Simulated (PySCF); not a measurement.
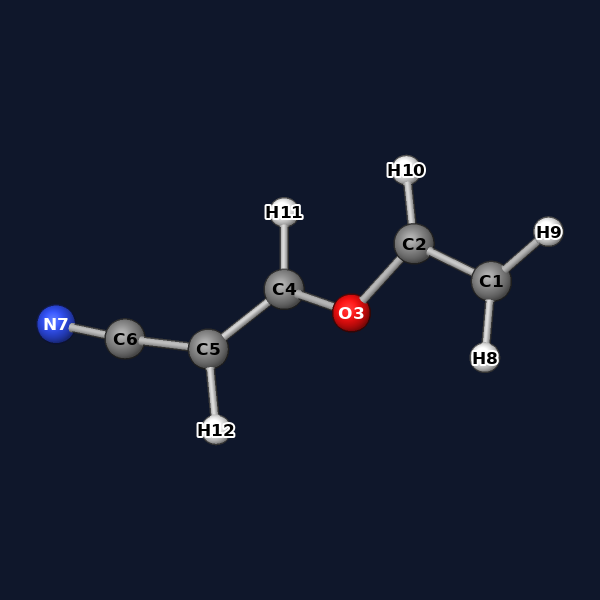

The questions are on isotropic NMR shieldings of the C atoms. Geometry: a distorted geometry made from a computed GFN2-xTB structure, not a minimum. Method: GIAO PBE0/pcSseg-1 NMR shielding, non-relativistic, gas phase (PySCF 2.14.0).

Give the isotropic NMR shieldings of the C atoms atom by atom.

```json
{"atom": "C1", "σ (ppm)": "69.4"}
{"atom": "C2", "σ (ppm)": "20.7"}
{"atom": "C4", "σ (ppm)": "22.4"}
{"atom": "C5", "σ (ppm)": "99.8"}
{"atom": "C6", "σ (ppm)": "60.3"}
```

The PBE0/pcSseg-1 NMR shielding run behind this (12 atoms in its input) took 21 s (wall time) on one thread of Arm Neoverse N1, with a peak memory of 0.7 GiB. The host was shared with other jobs, which can slow a run.
